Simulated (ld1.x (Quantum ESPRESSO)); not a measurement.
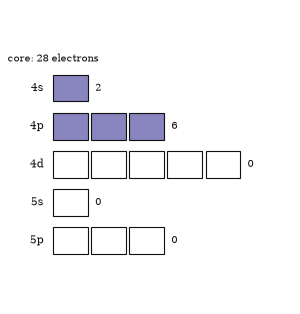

The valence shells of the reference configuration: a box for each of the 2l + 1 orbitals, shaded by the share of the shell that is filled, with the electron count at the right.

## Rb: pseudopotential generation (part 1 of 2)

System: rubidium (Rb, Z = 37), core [Ar] 3d10, reference valence 4s2 4p6 4d0 5s0 5p0 (an ion of charge +1), valence charge 9.
Method: TM semilocal potential, PBE, scalar-relativistic, made with ld1.x (Quantum ESPRESSO) 7.5.

### Input
```
 &input
   title='Rb', zed=37., rel=1, dft='PBE', iswitch=3,
   config='[Kr] 4d0 5s0 5p0',
   nld=3, rlderiv=3.15, eminld=-5.0, emaxld=5.0, deld=0.02
 /
 &inputp
   pseudotype=1, tm=.true., lloc=1,
   nlcc=.false.,
   file_pseudopw='Rb.pp', file_wfcaegen='ae.wfc', file_wfcncgen='nc.wfc'
 /
3
4S  1  0   2.00   0.00  2.90  2.90  0.0
4D  3  2   0.00   0.00  2.85  2.85  0.0
4P  2  1   6.00   0.00  2.45  2.45  0.0
 &test
   configts(1)='4s2 4p6 4d0 5s0 5p0'
 /
```

### Input of the test run
```
 &input
   title='Rb', zed=37., rel=1, dft='PBE', iswitch=2,
   config='[Kr] 4d0 5s0 5p0'
 /
 &test
   file_pseudo='Rb.pp', nconf=8,
   configts(1)='4s2 4p6 4d0 5s0 5p0',
   configts(2)='4s2 4p6 4d0 5s1 5p0',
   configts(3)='4s2 4p6 4d0 5s0.5 5p0',
   configts(4)='4s2 4p6 4d0 5s0 5p1',
   configts(5)='4s1 4p6 4d0 5s1 5p0',
   configts(6)='4s2 4p5 4d0 5s1 5p0',
   configts(7)='4s2 4p6 4d0.5 5s0.5 5p0',
   configts(8)='4s2 4p6 4d1 5s0 5p0'
 /
```

Hardware: 1 CPU thread, shared host.

Command:
```bash
ld1.x < Rb.in > Rb.out
```

### The program's output
```
     Program LD1 v.7.5
     --------------------------- All-electron run ----------------------------

     Rb
     scalar relativistic calculation

     atomic number is 37.00
     dft =PBE   lsd =0 sic =0 latt =0  beta=0.20 tr2=1.0E-14
     Exchange-correlation= PBE
                           (   1   4   3   4   0   0   0)
     mesh =1219 r(mesh) = 100.89517 a.u. xmin = -7.00 dx = 0.01250
     1 Ry =  13.60569312 eV, c = 137.03599908

     n l     nl                  e(Ry)          e(Ha)          e(eV)
     1 0     1S 1( 2.00)     -1105.3909      -552.6954    -15039.6092
     2 0     2S 1( 2.00)      -148.0280       -74.0140     -2014.0231
     2 1     2P 1( 6.00)      -131.2708       -65.6354     -1786.0298
     3 0     3S 1( 2.00)       -22.3276       -11.1638      -303.7826
     3 1     3P 1( 6.00)       -16.9530        -8.4765      -230.6567
     4 0     4S 1( 2.00)        -2.7658        -1.3829       -37.6307
     4 1     4P 1( 6.00)        -1.5913        -0.7956       -21.6504
     3 2     3D 1(10.00)        -8.0660        -4.0330      -109.7435
     4 2     4D 1( 0.00)        -0.2750        -0.1375        -3.7416
     5 0     5S 1( 0.00)        -0.4445        -0.2222        -6.0474
     5 1     5P 1( 0.00)        -0.2643        -0.1322        -3.5966

     final scf error:  4.7E-15 reached in  39 iterations

     Etot =   -5962.091956 Ry,   -2981.045978 Ha,  -81118.393518 eV

     Ekin =    6106.177693 Ry,    3053.088847 Ha,   83078.779849 eV
     Encl =  -14353.429122 Ry,   -7176.714561 Ha, -195288.351903 eV
     Eh   =    2486.279532 Ry,    1243.139766 Ha,   33827.556326 eV
     Exc  =    -201.120058 Ry,    -100.560029 Ha,   -2736.377790 eV

     normalization and overlap integrals

     s(1S/1S) =  1.000000  <r> =   0.0403  <r2> =    0.0022  r(max) =   0.0264
     s(2S/2S) =  1.000000  <r> =   0.1778  <r2> =    0.0373  r(max) =   0.1498
     s(2P/2P) =  1.000000  <r> =   0.1551  <r2> =    0.0294  r(max) =   0.1196
     s(3S/3S) =  1.000000  <r> =   0.5105  <r2> =    0.2994  r(max) =   0.4500
     s(3P/3P) =  1.000000  <r> =   0.5187  <r2> =    0.3145  r(max) =   0.4444
     s(4S/4S) =  1.000000  <r> =   1.4534  <r2> =    2.4084  r(max) =   1.2543
     s(4P/4P) =  1.000000  <r> =   1.7144  <r2> =    3.4047  r(max) =   1.4213
     s(3D/3D) =  1.000000  <r> =   0.5253  <r2> =    0.3382  r(max) =   0.3922
     s(4D/4D) =  1.000000  <r> =   3.6665  <r2> =   16.6145  r(max) =   2.6224
     s(5S/5S) =  1.000000  <r> =   4.2902  <r2> =   20.8132  r(max) =   3.7681
     s(5P/5P) =  1.000000  <r> =   5.5869  <r2> =   35.6427  r(max) =   4.7783

     ------------------------ End of All-electron run ------------------------

     --------------------- Generating NC pseudopotential ---------------------

      Generating local pot.: lloc=1, matching radius rcloc =   2.4500

      Wfc   4S  rcut= 2.898  Using Troullier-Martins method

      Wfc   4D  rcut= 2.827  Using Troullier-Martins method

     ------------------- End of pseudopotential generation -------------------

     --------------------------- All-electron run ----------------------------

     Rb
     scalar relativistic calculation

     atomic number is 37.00
     dft =PBE   lsd =0 sic =0 latt =0  beta=0.20 tr2=1.0E-14
     Exchange-correlation= PBE
                           (   1   4   3   4   0   0   0)
     mesh =1219 r(mesh) = 100.89517 a.u. xmin = -7.00 dx = 0.01250
     1 Ry =  13.60569312 eV, c = 137.03599908

     n l     nl                  e(Ry)          e(Ha)          e(eV)
     1 0     1S 1( 2.00)     -1105.3909      -552.6954    -15039.6092
     2 0     2S 1( 2.00)      -148.0280       -74.0140     -2014.0231
     2 1     2P 1( 6.00)      -131.2708       -65.6354     -1786.0298
     3 0     3S 1( 2.00)       -22.3276       -11.1638      -303.7826
     3 1     3P 1( 6.00)       -16.9530        -8.4765      -230.6567
     4 0     4S 1( 2.00)        -2.7658        -1.3829       -37.6307
     4 1     4P 1( 6.00)        -1.5913        -0.7956       -21.6504
     3 2     3D 1(10.00)        -8.0660        -4.0330      -109.7435
     4 2     4D 1( 0.00)        -0.2750        -0.1375        -3.7416
     5 0     5S 1( 0.00)        -0.4445        -0.2222        -6.0474
     5 1     5P 1( 0.00)        -0.2643        -0.1322        -3.5966

     final scf error:  4.7E-15 reached in  39 iterations

     Etot =   -5962.091956 Ry,   -2981.045978 Ha,  -81118.393518 eV

     Ekin =    6106.177693 Ry,    3053.088847 Ha,   83078.779849 eV
     Encl =  -14353.429122 Ry,   -7176.714561 Ha, -195288.351903 eV
     Eh   =    2486.279532 Ry,    1243.139766 Ha,   33827.556326 eV
     Exc  =    -201.120058 Ry,    -100.560029 Ha,   -2736.377790 eV

     normalization and overlap integrals

     s(1S/1S) =  1.000000  <r> =   0.0403  <r2> =    0.0022  r(max) =   0.0264
     s(2S/2S) =  1.000000  <r> =   0.1778  <r2> =    0.0373  r(max) =   0.1498
     s(2P/2P) =  1.000000  <r> =   0.1551  <r2> =    0.0294  r(max) =   0.1196
     s(3S/3S) =  1.000000  <r> =   0.5105  <r2> =    0.2994  r(max) =   0.4500
     s(3P/3P) =  1.000000  <r> =   0.5187  <r2> =    0.3145  r(max) =   0.4444
     s(4S/4S) =  1.000000  <r> =   1.4534  <r2> =    2.4084  r(max) =   1.2543
     s(4P/4P) =  1.000000  <r> =   1.7144  <r2> =    3.4047  r(max) =   1.4213
     s(3D/3D) =  1.000000  <r> =   0.5253  <r2> =    0.3382  r(max) =   0.3922
     s(4D/4D) =  1.000000  <r> =   3.6665  <r2> =   16.6145  r(max) =   2.6224
     s(5S/5S) =  1.000000  <r> =   4.2902  <r2> =   20.8132  r(max) =   3.7681
     s(5P/5P) =  1.000000  <r> =   5.5869  <r2> =   35.6427  r(max) =   4.7783

     ------------------------ End of All-electron run ------------------------

     Computing logarithmic derivative in   3.14355
     Computing logarithmic derivative in   3.14355
     Computing the partial wave expansion
     R is outside the sphere for l=    0 j= 0.00
       no projector for channel:   1
     R is outside the sphere for l=    2 j= 0.00

     ---------------------- Testing the pseudopotential ----------------------

     Rb
     scalar relativistic calculation

     atomic number is 37.00   valence charge is  9.00
     dft =PBE   lsd =0 sic =0 latt =0  beta=0.20 tr2=1.0E-14
     mesh =1219 r(mesh) = 100.89517 xmin = -7.00 dx = 0.01250

     n l     nl             e AE (Ry)        e PS (Ry)    De AE-PS (Ry)
     1 0     4S   1( 2.00)       -2.76580       -2.76580       -0.00000
     2 1     4P   1( 6.00)       -1.59127       -1.59128        0.00000
     3 2     4D   1( 0.00)       -0.27500       -0.27500       -0.00000
     2 0     5S   1( 0.00)       -0.44447       -0.53877        0.09430  !
     3 1     5P   1( 0.00)       -0.26435       -0.26691        0.00256

     eps = 5.7E-15  iter = 20

     Etot =   -5962.091956 Ry,   -2981.045978 Ha,  -81118.393518 eV
     Etotps =   -48.478071 Ry,     -24.239035 Ha,    -659.577754 eV

     Ekin =      13.744436 Ry,       6.872218 Ha,     187.002574 eV
     Encl =     -91.715516 Ry,     -45.857758 Ha,   -1247.853170 eV
     Ehrt =      35.507033 Ry,      17.753517 Ha,     483.097801 eV
     Ecxc =      -7.086728 Ry,      -3.543364 Ha,     -96.419844 eV
     Epseu=       1.072704 Ry,       0.536352 Ha,      14.594885 eV

     ---------------------- End of pseudopotential test ----------------------
```

### Output of the test run (extracts)
```
     ---------------------- Testing the pseudopotential ----------------------

     Rb
     scalar relativistic calculation

     atomic number is 37.00   valence charge is  9.00
     dft =PBE   lsd =0 sic =0 latt =0  beta=0.20 tr2=1.0E-14
     mesh =1219 r(mesh) = 100.89517 xmin = -7.00 dx = 0.01250

     n l     nl             e AE (Ry)        e PS (Ry)    De AE-PS (Ry)
     1 0     4S   1( 2.00)       -2.76580       -2.76580       -0.00000
     2 1     4P   1( 6.00)       -1.59127       -1.59128        0.00000
     3 2     4D   1( 0.00)       -0.27500       -0.27500       -0.00000
     2 0     5S   1( 0.00)       -0.44447       -0.53877        0.09430  !
     3 1     5P   1( 0.00)       -0.26435       -0.26691        0.00256

     eps = 7.8E-16  iter = 19

     Etot =   -5962.091956 Ry,   -2981.045978 Ha,  -81118.393518 eV
     Etotps =   -48.478070 Ry,     -24.239035 Ha,    -659.577744 eV

     Ekin =      13.744436 Ry,       6.872218 Ha,     187.002583 eV
     Encl =     -91.715516 Ry,     -45.857758 Ha,   -1247.853170 eV
     Ehrt =      35.507033 Ry,      17.753517 Ha,     483.097801 eV
     Ecxc =      -7.086728 Ry,      -3.543364 Ha,     -96.419844 eV
     Epseu=       1.072704 Ry,       0.536352 Ha,      14.594886 eV

     ---------------------- End of pseudopotential test ----------------------

     ---------------------- Testing the pseudopotential ----------------------

     Rb
     scalar relativistic calculation

     atomic number is 37.00   valence charge is  9.00
     dft =PBE   lsd =0 sic =0 latt =0  beta=0.20 tr2=1.0E-14
     mesh =1219 r(mesh) = 100.89517 xmin = -7.00 dx = 0.01250

     n l     nl             e AE (Ry)        e PS (Ry)    De AE-PS (Ry)
     1 0     4S   1( 2.00)       -2.34410       -2.27061       -0.07349  !
     2 1     4P   1( 6.00)       -1.17332       -1.10686       -0.06646  !
     3 2     4D   1( 0.00)        0.00026        0.00008        0.00018
     2 0     5S   1( 1.00)       -0.16400       -0.18402        0.02002  !
     3 1     5P   1( 0.00)       -0.05503       -0.01651       -0.03852  !

     eps = 7.0E-15  iter = 21

     Etot =   -5962.397269 Ry,   -2981.198635 Ha,  -81122.547526 eV
     Etotps =   -48.834342 Ry,     -24.417171 Ha,    -664.425069 eV
     dEtot_ae =      -0.305314 Ry
     dEtot_ps =      -0.356272 Ry,   Delta E=       0.050958 Ry

     Ekin =      14.012186 Ry,       7.006093 Ha,     190.645502 eV
     Encl =     -96.205723 Ry,     -48.102862 Ha,   -1308.945548 eV
     Ehrt =      39.652733 Ry,      19.826367 Ha,     539.502920 eV
     Ecxc =      -7.353988 Ry,      -3.676994 Ha,    -100.056105 eV
     Epseu=       1.060450 Ry,       0.530225 Ha,      14.428162 eV

     ---------------------- End of pseudopotential test ----------------------

     ---------------------- Testing the pseudopotential ----------------------

     Rb
     scalar relativistic calculation

     atomic number is 37.00   valence charge is  9.00
     dft =PBE   lsd =0 sic =0 latt =0  beta=0.20 tr2=1.0E-14
     mesh =1219 r(mesh) = 100.89517 xmin = -7.00 dx = 0.01250

     n l     nl             e AE (Ry)        e PS (Ry)    De AE-PS (Ry)
     1 0     4S   1( 2.00)       -2.53975       -2.49857       -0.04117  !
     2 1     4P   1( 6.00)       -1.36772       -1.33087       -0.03685  !
     3 2     4D   1( 0.00)       -0.12104       -0.10319       -0.01784  !
     2 0     5S   1( 0.50)       -0.30291       -0.35240        0.04949  !
     3 1     5P   1( 0.00)       -0.16522       -0.04957       -0.11566  !

     eps = 7.4E-15  iter = 13

     Etot =   -5962.281266 Ry,   -2981.140633 Ha,  -81120.969215 eV
     Etotps =   -48.701433 Ry,     -24.350717 Ha,    -662.616754 eV
     dEtot_ae =      -0.189310 Ry
     dEtot_ps =      -0.223363 Ry,   Delta E=       0.034053 Ry

     Ekin =      13.916336 Ry,       6.958168 Ha,     189.341394 eV
     Encl =     -94.143555 Ry,     -47.071778 Ha,   -1280.888322 eV
     Ehrt =      37.691239 Ry,      18.845620 Ha,     512.815432 eV
     Ecxc =      -7.230211 Ry,      -3.615105 Ha,     -98.372027 eV
     Epseu=       1.064758 Ry,       0.532379 Ha,      14.486769 eV

     ---------------------- End of pseudopotential test ----------------------

     ---------------------- Testing the pseudopotential ----------------------

     Rb
     scalar relativistic calculation

     atomic number is 37.00   valence charge is  9.00
     dft =PBE   lsd =0 sic =0 latt =0  beta=0.20 tr2=1.0E-14
     mesh =1219 r(mesh) = 100.89517 xmin = -7.00 dx = 0.01250

     n l     nl             e AE (Ry)        e PS (Ry)    De AE-PS (Ry)
     1 0     4S   1( 2.00)       -2.45002       -2.76580        0.31578  !
     2 1     4P   1( 6.00)       -1.27704       -1.59128        0.31424  !
     3 2     4D   1( 0.00)       -0.04535       -0.03151       -0.01385  !
     2 0     5S   1( 0.00)       -0.21400       -0.16222       -0.05179  !
     3 1     5P   1( 1.00)       -0.09887       -0.00000       -0.09887  !

     eps = 8.1E-15  iter =194

     Etot =   -5962.285541 Ry,   -2981.142770 Ha,  -81121.027377 eV
     Etotps =   -48.478070 Ry,     -24.239035 Ha,    -659.577738 eV
     dEtot_ae =      -0.193585 Ry
     dEtot_ps =       0.000000 Ry,   Delta E=      -0.193586 Ry

     Ekin =      13.744437 Ry,       6.872218 Ha,     187.002586 eV
     Encl =     -91.715516 Ry,     -45.857758 Ha,   -1247.853163 eV
     Ehrt =      35.507033 Ry,      17.753517 Ha,     483.097796 eV
     Ecxc =      -7.086728 Ry,      -3.543364 Ha,     -96.419843 eV
     Epseu=       1.072704 Ry,       0.536352 Ha,      14.594885 eV

     ---------------------- End of pseudopotential test ----------------------

     ---------------------- Testing the pseudopotential ----------------------

     Rb
     scalar relativistic calculation

     atomic number is 37.00   valence charge is  9.00
     dft =PBE   lsd =0 sic =0 latt =0  beta=0.20 tr2=1.0E-14
     mesh =1219 r(mesh) = 100.89517 xmin = -7.00 dx = 0.01250

     n l     nl             e AE (Ry)        e PS (Ry)    De AE-PS (Ry)
     1 0     4S   1( 1.00)       -3.22487       -3.14020       -0.08467  !
     2 1     4P   1( 6.00)       -2.00050       -1.90903       -0.09147  !
     3 2     4D   1( 0.00)       -0.49760       -0.43442       -0.06318  !
     2 0     5S   1( 1.00)       -0.59803       -0.69252        0.09449  !
     3 1     5P   1( 0.00)       -0.39105       -0.35988       -0.03117  !

     eps = 5.6E-16  iter = 19

     Etot =   -5959.623811 Ry,   -2979.811905 Ha,  -81084.812698 eV
     Etotps =   -46.141523 Ry,     -23.070761 Ha,    -627.787400 eV
     dEtot_ae =       2.468145 Ry
     dEtot_ps =       2.336547 Ry,   Delta E=       0.131598 Ry

     Ekin =      14.755624 Ry,       7.377812 Ha,     200.760490 eV
     Encl =     -87.710307 Ry,     -43.855154 Ha,   -1193.359523 eV
     Ehrt =      32.800223 Ry,      16.400111 Ha,     446.269763 eV
     Ecxc =      -6.565342 Ry,      -3.282671 Ha,     -89.326026 eV
     Epseu=       0.578280 Ry,       0.289140 Ha,       7.867896 eV
```

(Continued in part 2.) Outcome of the run: generated.

The run behind this took 3.1 s of wall time on one thread (processor not recorded).
